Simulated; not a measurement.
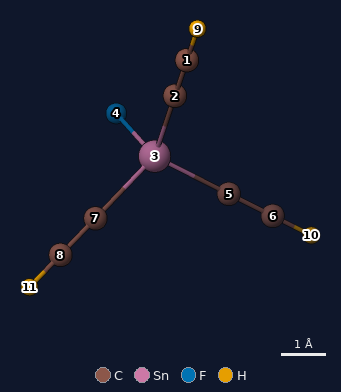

This is the input geometry for a relaxation of C$_{6}$H$_{3}$FSn. The picture is a ball-and-stick view, seen at a tilt.

The start comes from PBE-D4/def2-SVP.

Level of theory: RKS PBE0-D4/def2-TZVP.

Input
```yaml
crystal:
  periodic: [false, false, false]
  atoms:
    - {symbol: C, position_ang: [-1.055098, 0.556180, 2.951851]}
    - {symbol: C, position_ang: [-0.856868, 0.297694, 1.768438]}
    - {symbol: Sn, position_ang: [-0.516549, -0.139674, -0.236364]}
    - {symbol: F, position_ang: [-2.250152, -0.582266, -1.017822]}
    - {symbol: C, position_ang: [0.207606, 1.506470, -1.281279]}
    - {symbol: C, position_ang: [0.633037, 2.480753, -1.894735]}
    - {symbol: C, position_ang: [0.691926, -1.815509, -0.475619]}
    - {symbol: C, position_ang: [1.403428, -2.805856, -0.615321]}
    - {symbol: H, position_ang: [-1.230966, 0.785208, 3.995755]}
    - {symbol: H, position_ang: [1.008511, 3.340298, -2.436320]}
    - {symbol: H, position_ang: [2.030523, -3.680398, -0.737984]}
basis:
  gaussian: {orbitals: def2-TZVP}
hamiltonian: {xc: pbe0, dispersion: d4}
relax: {f_tol: 0.005, max_steps: 150}
```

Launched with:
```bash
dft run in.yaml --threads 4 --pin off --events-out ev --progress --plain --max-ram 11315MiB
```

> Predict the outcome.

After 4 geometry steps the energy has fallen by 3.18 kcal/mol. The largest force component goes from 1.7 to 0.003 eV/Å. F4 moves most after the best rigid fit: 0.067 Å. By element the largest moves are F 0.067 Å, H 0.059 Å, C 0.042 Å, Sn 0.023 Å. Some distances before and after: Sn3–F4 1.952 → 1.908 Å, C2–Sn3 2.080 → 2.056 Å, C1–C2 1.227 → 1.204 Å, C1–H9 1.083 → 1.067 Å.

History of the run:

| step | E − E(0), kcal/mol | largest force component, eV/Å |
| --- | --- | --- |
| 0 | 0.00 | 1.7111 |
| 1 | -3.12 | 0.1632 |
| 2 | -3.17 | 0.0245 |
| 3 | -3.17 | 0.0083 |
| 4 | -3.18 | 0.0030 |

Final geometry:

```xyz
11

C    -1.0478    0.5477    2.9149
C    -0.8518    0.2946    1.7538
Sn   -0.4972   -0.1337   -0.2252
F    -2.1923   -0.5655   -0.9880
C     0.2033    1.4922   -1.2698
C     0.6231    2.4455   -1.8746
C     0.6825   -1.7988   -0.4723
C     1.3824   -2.7692   -0.6112
H    -1.2262    0.7710    3.9424
H     0.9907    3.2896   -2.4129
H     1.9986   -3.6307   -0.7363
```

The end point in the same view:

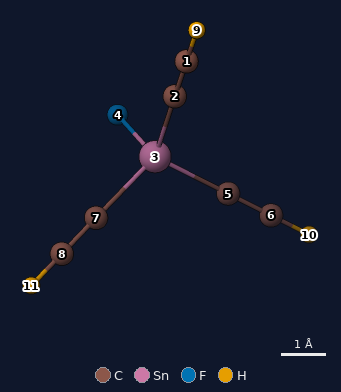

Run time: the PBE0-D4/def2-TZVP relaxation behind this (11 atoms in its input) took 97 s of wall time on 4 threads of Intel Xeon at 2.5 GHz. The host was shared, and the program was a development build.
